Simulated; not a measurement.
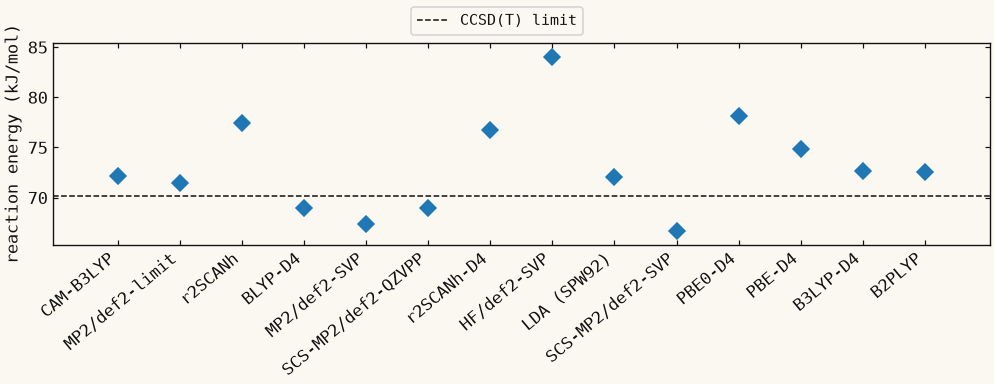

Electronic reaction energy of SnH₄S ([SH][SnH3]) + CH₅N (CN) → CH₇NSn (C[NH][SnH3]) + H₂S (S) (SMILES in brackets) at several levels (functionals in def2-TZVPP unless a basis is named), isolated molecules at PBE0-D4 triple-zeta geometries, minima by their frequencies, no zero-point or thermal terms. The line is frozen-core CCSD(T) at the basis limit (MP2 extrapolated from triple and quadruple zeta, plus CCSD(T) less MP2 in a smaller set). B2PLYP holds a correlation term that converges slowly with the basis, so part of the distance to the limit is basis error. No dispersion term is added to CAM-B3LYP, r2SCANh and B2PLYP. The distance of MP2/def2-SVP, SCS-MP2/def2-QZVPP, HF/def2-SVP and SCS-MP2/def2-SVP to the limit includes basis error. Core potentials past Kr.

Which level comes closest to the line (CCSD(T) limit), and which misses most?

Closest MP2/def2-limit (71.4 kJ/mol), BLYP-D4 (68.9 kJ/mol) and SCS-MP2/def2-QZVPP (68.9 kJ/mol), against 70.2 kJ/mol; farthest HF/def2-SVP (84.0 kJ/mol).

What range do the values span, the line included?

From 66.6 kJ/mol (SCS-MP2/def2-SVP) to 84.0 kJ/mol (HF/def2-SVP).

Note: outer-core shells are correlated without core-valence functions, which makes the correlated values less sure; spin-orbit coupling is left out, and with Sn it can shift these values.
